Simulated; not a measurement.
# Alloy of SrTiO3 and BaTiO3 (2 of 27 Sr sites exchanged), 135 atoms, part 2 of 2

unnamed code, PAW. Earlier steps stand in the parts before.

### 3 HSE06 on the final geometry

in.yaml reads:

```yaml
crystal:
  lattice:
    - [11.687318, 0.000000, 0.000000]
    - [0.000000, 11.687318, 0.000000]
    - [0.000000, 0.000000, 11.687318]
  atoms:
    - { symbol: Sr, position: [0.999641, 0.999989, 0.000214] }
    - { symbol: Sr, position: [0.999502, 0.999829, 0.333273] }
    - { symbol: Sr, position: [0.999377, 0.999737, 0.666370] }
    - { symbol: Sr, position: [0.999214, 0.332926, 0.000208] }
    - { symbol: Sr, position: [0.999639, 0.332908, 0.333149] }
    - { symbol: Sr, position: [0.999518, 0.333061, 0.666526] }
    - { symbol: Sr, position: [0.999522, 0.666615, 0.000087] }
    - { symbol: Sr, position: [0.999394, 0.666802, 0.333457] }
    - { symbol: Sr, position: [0.999815, 0.666825, 0.666371] }
    - { symbol: Sr, position: [0.332547, 0.999541, 0.000250] }
    - { symbol: Sr, position: [0.332551, 0.000007, 0.333149] }
    - { symbol: Sr, position: [0.332712, 0.999829, 0.666495] }
    - { symbol: Sr, position: [0.332557, 0.332847, 0.333593] }
    - { symbol: Sr, position: [0.332752, 0.332998, 0.666042] }
    - { symbol: Sr, position: [0.332731, 0.667125, 0.000036] }
    - { symbol: Sr, position: [0.332714, 0.666659, 0.333330] }
    - { symbol: Sr, position: [0.332306, 0.666629, 0.666473] }
    - { symbol: Sr, position: [0.666293, 0.999857, 0.000096] }
    - { symbol: Sr, position: [0.666472, 0.999654, 0.333384] }
    - { symbol: Sr, position: [0.666525, 0.000157, 0.666340] }
    - { symbol: Sr, position: [0.666743, 0.333109, 0.000182] }
    - { symbol: Sr, position: [0.666329, 0.333059, 0.333338] }
    - { symbol: Sr, position: [0.666310, 0.332610, 0.666510] }
    - { symbol: Sr, position: [0.666264, 0.666607, 0.000568] }
    - { symbol: Sr, position: [0.666443, 0.666794, 0.332998] }
    - { symbol: Ba, position: [0.332555, 0.332886, 0.000284] }
    - { symbol: Ba, position: [0.666493, 0.666839, 0.666310] }
    - { symbol: Ti, position: [0.165282, 0.165639, 0.167486] }
    - { symbol: Ti, position: [0.165972, 0.166341, 0.500022] }
    - { symbol: Ti, position: [0.165360, 0.165701, 0.832401] }
    - { symbol: Ti, position: [0.165336, 0.500744, 0.167474] }
    - { symbol: Ti, position: [0.165986, 0.499835, 0.499800] }
    - { symbol: Ti, position: [0.165378, 0.500534, 0.832645] }
    - { symbol: Ti, position: [0.166009, 0.833091, 0.166797] }
    - { symbol: Ti, position: [0.166286, 0.833363, 0.499766] }
    - { symbol: Ti, position: [0.165956, 0.833383, 0.833265] }
    - { symbol: Ti, position: [0.500428, 0.165667, 0.167458] }
    - { symbol: Ti, position: [0.499503, 0.166342, 0.499753] }
    - { symbol: Ti, position: [0.500190, 0.165643, 0.832616] }
    - { symbol: Ti, position: [0.500152, 0.500505, 0.167481] }
    - { symbol: Ti, position: [0.498848, 0.499214, 0.499142] }
    - { symbol: Ti, position: [0.499517, 0.499827, 0.833286] }
    - { symbol: Ti, position: [0.499497, 0.833347, 0.166790] }
    - { symbol: Ti, position: [0.498642, 0.834069, 0.499096] }
    - { symbol: Ti, position: [0.498822, 0.833995, 0.833953] }
    - { symbol: Ti, position: [0.832758, 0.166365, 0.166809] }
    - { symbol: Ti, position: [0.833013, 0.166544, 0.499784] }
    - { symbol: Ti, position: [0.833009, 0.166392, 0.833302] }
    - { symbol: Ti, position: [0.833023, 0.499888, 0.166802] }
    - { symbol: Ti, position: [0.833693, 0.498914, 0.499109] }
    - { symbol: Ti, position: [0.833646, 0.499235, 0.833949] }
    - { symbol: Ti, position: [0.833036, 0.833390, 0.166567] }
    - { symbol: Ti, position: [0.833756, 0.834027, 0.499100] }
    - { symbol: Ti, position: [0.833649, 0.834069, 0.834243] }
    - { symbol: O, position: [0.164076, 0.164397, 0.000013] }
    - { symbol: O, position: [0.165531, 0.165958, 0.333575] }
    - { symbol: O, position: [0.165637, 0.165963, 0.666294] }
    - { symbol: O, position: [0.164182, 0.501884, 0.000038] }
    - { symbol: O, position: [0.165562, 0.500419, 0.333493] }
    - { symbol: O, position: [0.165545, 0.500485, 0.666281] }
    - { symbol: O, position: [0.166173, 0.833209, 0.000045] }
    - { symbol: O, position: [0.166287, 0.833212, 0.333306] }
    - { symbol: O, position: [0.166108, 0.833111, 0.666508] }
    - { symbol: O, position: [0.501589, 0.164502, 0.000038] }
    - { symbol: O, position: [0.500101, 0.166053, 0.333516] }
    - { symbol: O, position: [0.500081, 0.165797, 0.666262] }
    - { symbol: O, position: [0.501046, 0.501351, 0.000262] }
    - { symbol: O, position: [0.499448, 0.499791, 0.333284] }
    - { symbol: O, position: [0.498006, 0.498415, 0.666283] }
    - { symbol: O, position: [0.498838, 0.833768, 0.000284] }
    - { symbol: O, position: [0.498896, 0.833742, 0.333014] }
    - { symbol: O, position: [0.497561, 0.835230, 0.666517] }
    - { symbol: O, position: [0.832794, 0.166622, 0.000033] }
    - { symbol: O, position: [0.832882, 0.166500, 0.333298] }
    - { symbol: O, position: [0.832786, 0.166446, 0.666504] }
    - { symbol: O, position: [0.833341, 0.499173, 0.000301] }
    - { symbol: O, position: [0.833478, 0.499288, 0.333069] }
    - { symbol: O, position: [0.834888, 0.497868, 0.666522] }
    - { symbol: O, position: [0.833526, 0.833777, 0.000299] }
    - { symbol: O, position: [0.833350, 0.833863, 0.332975] }
    - { symbol: O, position: [0.834897, 0.835294, 0.666538] }
    - { symbol: O, position: [0.999184, 0.165880, 0.167173] }
    - { symbol: O, position: [0.999521, 0.166552, 0.499955] }
    - { symbol: O, position: [0.999267, 0.165962, 0.832737] }
    - { symbol: O, position: [0.999267, 0.500441, 0.167105] }
    - { symbol: O, position: [0.999731, 0.499233, 0.499393] }
    - { symbol: O, position: [0.999477, 0.499884, 0.833323] }
    - { symbol: O, position: [0.999518, 0.833232, 0.166776] }
    - { symbol: O, position: [0.999824, 0.833776, 0.499292] }
    - { symbol: O, position: [0.999719, 0.833749, 0.833769] }
    - { symbol: O, position: [0.332805, 0.164492, 0.168734] }
    - { symbol: O, position: [0.332734, 0.166606, 0.499843] }
    - { symbol: O, position: [0.332731, 0.164499, 0.831312] }
    - { symbol: O, position: [0.332742, 0.501852, 0.168624] }
    - { symbol: O, position: [0.332497, 0.499218, 0.499382] }
    - { symbol: O, position: [0.332515, 0.501363, 0.831738] }
    - { symbol: O, position: [0.332740, 0.833237, 0.166498] }
    - { symbol: O, position: [0.332522, 0.833702, 0.499480] }
    - { symbol: O, position: [0.332487, 0.833729, 0.833913] }
    - { symbol: O, position: [0.666508, 0.165916, 0.167232] }
    - { symbol: O, position: [0.666262, 0.166398, 0.500046] }
    - { symbol: O, position: [0.666488, 0.165872, 0.832554] }
    - { symbol: O, position: [0.666514, 0.500523, 0.167287] }
    - { symbol: O, position: [0.666262, 0.497843, 0.497894] }
    - { symbol: O, position: [0.666482, 0.498350, 0.834771] }
    - { symbol: O, position: [0.666255, 0.833095, 0.166580] }
    - { symbol: O, position: [0.666209, 0.835290, 0.497801] }
    - { symbol: O, position: [0.666265, 0.835262, 0.835360] }
    - { symbol: O, position: [0.165619, 0.999556, 0.167222] }
    - { symbol: O, position: [0.166169, 0.999857, 0.499932] }
    - { symbol: O, position: [0.165606, 0.999619, 0.832717] }
    - { symbol: O, position: [0.164030, 0.333132, 0.168676] }
    - { symbol: O, position: [0.166258, 0.333093, 0.499906] }
    - { symbol: O, position: [0.164127, 0.333105, 0.831296] }
    - { symbol: O, position: [0.165605, 0.666852, 0.167198] }
    - { symbol: O, position: [0.166096, 0.666602, 0.500000] }
    - { symbol: O, position: [0.165567, 0.666846, 0.832653] }
    - { symbol: O, position: [0.500064, 0.999637, 0.167197] }
    - { symbol: O, position: [0.498870, 0.000056, 0.499253] }
    - { symbol: O, position: [0.499427, 0.999834, 0.833351] }
    - { symbol: O, position: [0.501613, 0.333106, 0.168578] }
    - { symbol: O, position: [0.498894, 0.332842, 0.499495] }
    - { symbol: O, position: [0.501020, 0.332846, 0.831698] }
    - { symbol: O, position: [0.500149, 0.666838, 0.167193] }
    - { symbol: O, position: [0.497506, 0.666605, 0.497858] }
    - { symbol: O, position: [0.497998, 0.666852, 0.834805] }
    - { symbol: O, position: [0.832832, 0.999858, 0.166613] }
    - { symbol: O, position: [0.833500, 0.000157, 0.499379] }
    - { symbol: O, position: [0.833428, 0.000089, 0.833863] }
    - { symbol: O, position: [0.832886, 0.333081, 0.166561] }
    - { symbol: O, position: [0.833339, 0.332849, 0.499411] }
    - { symbol: O, position: [0.833380, 0.332856, 0.833872] }
    - { symbol: O, position: [0.832791, 0.666629, 0.166692] }
    - { symbol: O, position: [0.834974, 0.666581, 0.497844] }
    - { symbol: O, position: [0.834801, 0.666630, 0.835360] }
kpoints:
  mp_grid: { grid: [1, 1, 1] }
hamiltonian:
  xc: hse06
scf:
  occupations: { method: fermi_dirac, width: 0.01 }
output:
  forces: true
  eigenvalues: true
  populations: true
  eigenstates: { kpoints: [[0, 0, 0]], e_range: [-6.0, 6.0], localisation: true }
```

Command:

```sh
$ dft run in.yaml --threads 4 --pin off --max-ram 61750MiB --runs-dir r --events-out ev --progress --plain --backend cuda --devices 0, --max-vram 37GiB
```

What it wrote:

```text
Pseudopotentials: kind: paw
Functional definition: HSE06
  parameter a = 0.25
  parameter omega = 0.11/bohr
  exchange = pbe_x - a*pbe_x_sr(omega) + a*exact_x_sr(omega)
  correlation = pbe_c
Crystal: 135 atoms, lattice volume = 1596.411 Å³
Basis set: ecut = 420 eV, 31343 PW (Γ), exchange–correlation on 160×160×160 points (8 copies of the dense FFT grid, shifted against one another)
Bands: 675, of which v1, the nominal top of the filled ones, is band 540 counted from 1 (539 counted from 0)
Symmetry: 1 space group operations
Space group: P1 (ITA 1), of the structure as read, at distance tolerance 1.2e-4 Å
k-points: 1
Non-local potential: Sr, projectors of the file, l = 0: 3, l = 1: 2, l = 2: 2
Non-local potential: Ba, projectors of the file, l = 0: 3, l = 1: 2, l = 2: 2, l = 3: 2
Non-local potential: Ti, projectors of the file, l = 0: 3, l = 1: 2, l = 2: 3, l = 3: 1
Non-local potential: O, projectors of the file, l = 0: 2, l = 1: 2, l = 2: 1
PAW form: soft (Blöchl's): semilocal exchange-correlation on the pseudo side does not see the compensation charge
PAW frozen core: Sr, regenerated for the run's functional, and the local potential with it (the file was generated under x = pbe(κ = 0.804, μ = 0.2195149727645171), c = pbe(β = 0.06672455060314922))
PAW frozen core: Ba, regenerated for the run's functional, and the local potential with it (the file was generated under x = pbe(κ = 0.804, μ = 0.2195149727645171), c = pbe(β = 0.06672455060314922))
PAW frozen core: Ti, regenerated for the run's functional, and the local potential with it (the file was generated under x = pbe(κ = 0.804, μ = 0.2195149727645171), c = pbe(β = 0.06672455060314922))
PAW frozen core: O, regenerated for the run's functional, and the local potential with it (the file was generated under x = pbe(κ = 0.804, μ = 0.2195149727645171), c = pbe(β = 0.06672455060314922))
PAW one-centre angular grid: Sr, 110 points (default); XC on 64 Gauss nodes
PAW one-centre angular grid: Ba, 194 points (default); XC on 64 Gauss nodes
PAW one-centre angular grid: Ti, 590 points (default); XC on 64 Gauss nodes
PAW one-centre angular grid: O, 110 points (default); XC on 96 Gauss nodes
Initial density: superposition of atomic densities (neutral atoms: chi_scale 0, normalization atom), corrected by the library's trained network
Initial wavefunctions: pseudopotential atomic-orbital guess
Functional: x = pbe(κ = 0.804, μ = 0.2195149727645171), c = pbe(β = 0.06672455060314922), warm-up for x = pbe(κ = 0.804, μ = 0.2195149727645171) + 0.25 (exact − pbe) at short range (hse, ω = 0.20786987370883472 Å⁻¹), c = pbe(β = 0.06672455060314922); HSE06 as pw.x's `hse` composes it (authors' and Libxc's form: `xc: wpbeh`)
SCF iter   1: F=—  HF=-214177.369616 eV  |F-HF|=—  |Δ(HF+E_count)|=         —  Δρ=3.54e-3  dr2=2.37e-1  ethr=1.77e-3  ⟨swp⟩=13.0  Hψ=3018  notcnv=0
preconditioner: auto → none  [insulator: Δε(μ)=2.196 eV  Ē_g=12.250 eV  σ=0.010 eV  W_gap=1.00  n_scr=460 (ndim 8)  ℏωp=26.5 eV  f_vac=0.000  D(μ)=0.00/eV (n_scr^D=0)]
SCF iter   2: F=—  HF=-214177.380104 eV  |F-HF|=—  |Δ(HF+E_count)|=   1.05e-2  Δρ=1.20e-3  dr2=3.38e-2  ethr=2.19e-5  ⟨swp⟩=18.0  Hψ=2327  notcnv=0  defer=25
SCF iter   3: F=—  HF=-214177.376680 eV  |F-HF|=—  |Δ(HF+E_count)|=   3.42e-3  Δρ=5.46e-4  dr2=5.18e-3  ethr=3.13e-6  ⟨swp⟩=7.0  Hψ=1853  notcnv=0  defer=25
iter 4 solved again at ethr=5.92e-9 eV; its pass at ethr=4.79e-7 eV (dr2=6.39e-5 eV) is discarded
SCF iter   4: F=-214177.376342 eV  HF=-214177.376354 eV  |F-HF|=1.26e-5  |Δ(HF+E_count)|=   3.26e-4  Δρ=7.58e-5  dr2=5.28e-5  ethr=5.92e-9  ⟨swp⟩=8.0  Hψ=3391  notcnv=0  defer=22
eigensolver tolerance schedule: the retry pair's looser diagonalisation over-reported the residual by 0.21 of it (diagonalisation noise at 0.21 of the residual, at the tolerance the schedule requests for it); recorded, not acted on — ethr = c·dr2/N_el stays at c = 1.0e-1
SCF 1 stopped early in 4 iterations: F = -214177.376342 eV  dr2 = 5.28e-5
Initial density: handed on by an earlier stage of this run
Initial wavefunctions: those handed on with the density
Functional: x = pbe(κ = 0.804, μ = 0.2195149727645171) + 0.25 (exact − pbe) at short range (hse, ω = 0.20786987370883472 Å⁻¹), c = pbe(β = 0.06672455060314922); HSE06 as pw.x's `hse` composes it (authors' and Libxc's form: `xc: wpbeh`)
Exchange kernel: α = 0.2500, screened, ω = 0.2079 Å⁻¹, Wigner–Seitz truncation, v(0) = 970.5930 eV·Å³, q-mesh 1×1×1, nearest image of the exchange supercell L = 11.69 Å, pair-density grid 60×60×60, without the augmentation charges, whose exchange is taken in its separable form (sized by the pseudopotential files, 80×80×80 at the most), smooth part of the exact exchange by density-matrix convolutio [...]
Frozen-core exchange: fock
SCF iter   1: F=—  HF=-214233.313179 eV  |F-HF|=—  |Δ(HF+E_count)|=         —  Δρ=2.65e-2  dr2=1.66e1  ethr=4.89e-8  ⟨swp⟩=20.0  Hψ=4676  notcnv=0
preconditioner: auto → none  [insulator: Δε(μ)=4.396 eV  Ē_g=15.044 eV  σ=0.010 eV  W_gap=1.00  n_scr=460 (ndim 8)  ℏωp=26.5 eV  f_vac=0.000  D(μ)=0.00/eV (n_scr^D=0)]
SCF iter   2: F=—  HF=-214231.076410 eV  |F-HF|=—  |Δ(HF+E_count)|=    2.24e0  Δρ=2.56e-2  dr2=1.10e1  ethr=4.89e-8  ⟨swp⟩=13.0  Hψ=4353  notcnv=0
SCF iter   3: F=—  HF=-214228.781247 eV  |F-HF|=—  |Δ(HF+E_count)|=    2.30e0  Δρ=3.77e-3  dr2=2.81e-1  ethr=4.89e-8  ⟨swp⟩=11.0  Hψ=3839  notcnv=0  defer=8
SCF iter   4: F=—  HF=-214229.471299 eV  |F-HF|=—  |Δ(HF+E_count)|=   6.90e-1  Δρ=2.65e-3  dr2=1.48e-1  ethr=4.89e-8  ⟨swp⟩=6.0  Hψ=3270  notcnv=0
SCF iter   5: F=—  HF=-214229.434081 eV  |F-HF|=—  |Δ(HF+E_count)|=   3.72e-2  Δρ=7.73e-4  dr2=6.55e-3  ethr=4.89e-8  ⟨swp⟩=6.0  Hψ=2962  notcnv=0
[... 2 lines left out ...]
SCF iter   8: F=-214229.440434 eV  HF=-214229.440442 eV  |F-HF|=8.04e-6  |Δ(HF+E_count)|=   6.61e-5  Δρ=3.44e-5  dr2=5.12e-5  ethr=2.66e-8  ⟨swp⟩=5.0  Hψ=1272  notcnv=0
SCF 2 stopped early in 8 iterations: F = -214229.440434 eV  dr2 = 5.12e-5
  Residual-converged pass: ⟨swp⟩=5.0  Hψ=2066  notcnv=0  max |occ|·‖R‖ = 6.0e-6 eV (tolerance 6.7e-6 eV)  dr2=5.13e-5  dr2_onsite=2.20e-6  max |Δocc| = 0.0e0
hybrid outer 1: dexx = +7.880e-1 eV, tail = 1.43e-3 eV
SCF iter   1: F=—  HF=-214229.421367 eV  |F-HF|=—  |Δ(HF+E_count)|=         —  Δρ=1.01e-4  dr2=1.73e-4  ethr=6.64e-7  ⟨swp⟩=5.0  Hψ=1555  notcnv=0
preconditioner: auto → none  [insulator: Δε(μ)=3.629 eV  Ē_g=14.384 eV  σ=0.010 eV  W_gap=1.00  n_scr=460 (ndim 8)  ℏωp=26.5 eV  f_vac=0.000  D(μ)=0.00/eV (n_scr^D=0)]
SCF iter   2: F=—  HF=-214229.421338 eV  |F-HF|=—  |Δ(HF+E_count)|=   2.82e-5  Δρ=3.15e-5  dr2=1.44e-5  ethr=1.40e-8  ⟨swp⟩=4.0  Hψ=1492  notcnv=0
SCF iter   3: F=—  HF=-214229.421368 eV  |F-HF|=—  |Δ(HF+E_count)|=   2.94e-5  Δρ=2.18e-5  dr2=7.16e-6  ethr=9.15e-10  ⟨swp⟩=6.0  Hψ=1950  notcnv=0
SCF iter   4: F=—  HF=-214229.421366 eV  |F-HF|=—  |Δ(HF+E_count)|=   1.26e-6  Δρ=5.88e-6  dr2=1.60e-6  ethr=6.22e-10  ⟨swp⟩=4.0  Hψ=1462  notcnv=0
SCF iter   5: F=—  HF=-214229.421366 eV  |F-HF|=—  |Δ(HF+E_count)|=   2.63e-7  Δρ=1.89e-6  dr2=1.04e-7  ethr=1.07e-10  ⟨swp⟩=4.0  Hψ=1549  notcnv=0
SCF iter   6: F=—  HF=-214229.421367 eV  |F-HF|=—  |Δ(HF+E_count)|=   7.68e-7  Δρ=4.21e-6  dr2=2.67e-7  ethr=7.77e-12 (applied; sched 2.73e-12)  ⟨swp⟩=7.0  Hψ=1984  notcnv=0
SCF iter   7: F=-214229.421367 eV  HF=-214229.421367 eV  |F-HF|=4.02e-9  |Δ(HF+E_count)|=   6.46e-8  Δρ=9.30e-7  dr2=8.50e-9  ethr=1.76e-11 (applied; sched 2.73e-12)  ⟨swp⟩=4.0  Hψ=1532  notcnv=0
SCF 3 converged in 7 iterations: F = -214229.421367 eV  dr2 = 8.50e-9
  Residual-converged pass: ⟨swp⟩=3.0  Hψ=1383  notcnv=0  max |occ|·‖R‖ = 3.2e-6 eV (tolerance 3.7e-6 eV)  dr2=8.71e-9  dr2_onsite=1.09e-9  max |Δocc| = 0.0e0
hybrid outer 2: dexx = +3.227e-5 eV, tail = 3.58e-7 eV, Δε = 3.96e-3 eV (about 6.82e-5 eV left of the loop's levels), ΔF = 1.04e-2 eV/Å (tail 1.06e-3)
SCF iter   1: F=—  HF=-214229.421367 eV  |F-HF|=—  |Δ(HF+E_count)|=         —  Δρ=2.16e-6  dr2=6.60e-8  ethr=1.66e-10  ⟨swp⟩=13.0  Hψ=1866  notcnv=0
preconditioner: auto → none  [insulator: Δε(μ)=3.628 eV  Ē_g=14.383 eV  σ=0.010 eV  W_gap=1.00  n_scr=460 (ndim 8)  ℏωp=26.5 eV  f_vac=0.000  D(μ)=0.00/eV (n_scr^D=0)]
SCF iter   2: F=-214229.421367 eV  HF=-214229.421367 eV  |F-HF|=2.44e-9  |Δ(HF+E_count)|=   2.34e-8  Δρ=8.37e-7  dr2=6.12e-9  ethr=1.41e-11 (applied; sched 5.82e-12)  ⟨swp⟩=3.0  Hψ=1230  notcnv=0
SCF 4 converged in 2 iterations: F = -214229.421367 eV  dr2 = 6.12e-9
  Residual-converged pass: ⟨swp⟩=3.0  Hψ=1200  notcnv=0  max |occ|·‖R‖ = 5.3e-6 eV (tolerance 6.0e-6 eV)  dr2=6.07e-9  dr2_onsite=1.40e-9  max |Δocc| = 0.0e0
[... from here the SCF cycle lines were not kept, up to the last twenty ...]
hybrid outer 3: dexx = +1.735e-8 eV, tail = 1.51e-8 eV, Δε = 7.99e-5 eV (about 1.78e-5 eV left of the loop's levels), ΔF = 1.65e-4 eV/Å (tail 1.42e-4)
NSCF: frozen V_eff on 1 k-points
hybrid SCF converged: 3 outer / 17 inner (+4 warm-up), last move |dexx| = 1.74e-8 eV, tail = 1.51e-8 eV
Stability not checked: this state was not tested for a lower state beside it, because the functional holds exact exchange (a hybrid, or Hartree-Fock), whose exchange loop this test does not read (fock_operator; see scf.lower_state_search)
Free energy (F): -214229.421367 eV
Harris-Foulkes:  -214229.421367 eV  (|F-HF|=2.44e-9)
Internal energy: -214229.421367 eV  (E = F + TS)
E sigma→0 (E₀):  -214229.421367 eV
Fermi energy:    10.669160 eV
--- Per-component energies (eV) ---
  E_band       = -7537.800418
  E_kinetic    = 28245.820095
  E_local      = -63036.634178  (includes V_loc(G=0)·N_el)
  E_nonlocal   = 8913.932945
  E_hartree    = 22184.476041
  E_xc         = -10757.809617
  E_vxc        = -12291.405385  (∫ρ·V_xc dr)
  E_exx        = -3282.567761  (= α·E_x^exact, valence–valence)
  E_paw        = -118239.757376  (= ΣΔE_a)
  E_vpaw       = -7173.535365  (= ΣTr[D̂ρ^β])
  E_aug_tail   = 0.204684  (compensation charges beyond the density's cutoff)
  E_ewald      = -78240.687587
  E_core_change = -16.398610  (= ΣΔE_core)
  E_smearing   = -0.000000  (= −TS)
  E_closure    = -0.000003  (closes the sum)
  Σ components = -214229.421367   (vs F -214229.421367, Δ=0.00e0)
--- Forces (eV/Å), atoms counted from 1 ---
  atom   1  Sr     0.00089415     0.00236635     0.00099833
  atom   2  Sr     0.00040460     0.00116723     0.00072086
[... 55 atoms left out ...]
  atom  58  O     -0.00941553     0.01237670    -0.00134845
[... 13 atoms left out ...]
  atom  72  O     -0.01370229     0.00965904     0.00019046
[... 18 atoms left out ...]
  atom  91  O     -0.00396957    -0.01107601     0.00910314
[... 1 atom left out ...]
  atom  93  O     -0.00151143    -0.00806918    -0.01312528
  atom  94  O      0.00007501     0.01180358     0.00948567
[... 19 atoms left out ...]
  atom 114  O     -0.00901447    -0.00324507    -0.01246130
[... 10 atoms left out ...]
  atom 125  O     -0.01245309    -0.00037424    -0.00733266
[... 9 atoms left out ...]
  atom 135  O      0.01011288    -0.00146907     0.01025497
  max |Σ_I F_I| component: 1.21e-4 eV/Å
--- Band table (eV) ---
  k-point 0: bands = [... 528 lower levels ..., "8.7256", "8.8227", "8.8252", "8.8254", "8.8360", "8.8360", "8.8408", "8.8453", "8.8454", "8.8493", "8.8529", "8.8535", "12.4811", "12.4814", "12.4814", "12.5951", "12.6162", "12.6233", "12.6234", "12.6256", "12.6258", "14.0901", "14.0987", "14.1016", ... 123 higher levels ...]
--- Löwdin populations: 135 sites ---
  site symbol       q [e]
     0     Sr      8.2598
     1     Sr      8.2596
[... 133 atoms left out ...]
  spilling = 0.007843 (of n_electrons = 1080.000000)
```

It took 2.1 min on 1 × NVIDIA H100 80GB HBM3 with 4 threads of AMD EPYC 7R13, shared host; peak host memory 6.1 GiB.

At the Γ point alone the filled levels end at 8.854 eV and the empty ones begin at 12.481 eV, a spacing of 3.63 eV.

Frontier states and how far they spread:

| level (eV) | spin | filling | atoms sharing it | main element | its share | largest atom |
| --- | --- | --- | --- | --- | --- | --- |
| -0.01 | both | 2.00 | 55.7 | O | 0.98 | – |
| -0.01 | both | 2.00 | 55.6 | O | 0.98 | – |
| 0.00 | both | 2.00 | 59.3 | O | 0.98 | – |
| 0.00 | both | 2.00 | 59.0 | O | 0.98 | – |
| 0.00 | both | 2.00 | 50.5 | O | 0.98 | – |
| 3.63 | both | 0.00 | 43.7 | Ti | 0.78 | – |
| 3.63 | both | 0.00 | 43.7 | Ti | 0.78 | – |
| 3.63 | both | 0.00 | 43.7 | Ti | 0.78 | – |

The largest force by HSE06 is only 0.02 eV/Å (on O72), so the positions lie close to this level's own in this cell.

### 4 Outcome

The summary covers parts 1 to 2. Changes of volume or cell count from the first structure of part 1.

| level | time | k points | top filled to lowest empty (eV) |
| --- | --- | --- | --- |
| PBEsol, relaxation | 21 s (GPU) | (½, ½, ½) | 2.76 |
| HSE06 | 2.1 min (GPU) | Γ | 3.63 |

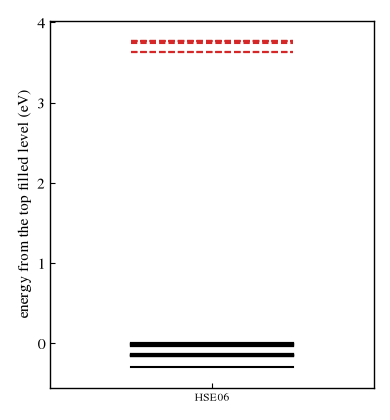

Levels near the gap by HSE06: filled black, empty red and dashed.

```
     quantity                                                                         value
   relaxation                                              5 recorded steps, 0.99 eV gained
largest shift                                                 0.07 Å (O66 and others alike)
 relaxed cell  a = 11.687 Å, b = 11.687 Å, c = 11.687 Å, α = 90.00°, β = 90.00°, γ = 90.00°
   mean bonds                                          Ba–O 2.786, O–Sr 2.752, O–Ti 1.948 Å
```

**What this shows.** The relaxation lowers the energy by 0.99 eV; the largest shift is 0.07 Å (O66 and others alike), while the volume changes by -0.0 %. The mean lengths of the listed bonds run from O–Ti 1.95 Å to Ba–O 2.79 Å. The relaxation ran on other k points, so part of any difference from the later rows can come from the mesh. With one k point the spacing samples only the states that fold onto it, so it can exceed the gap over the zone.
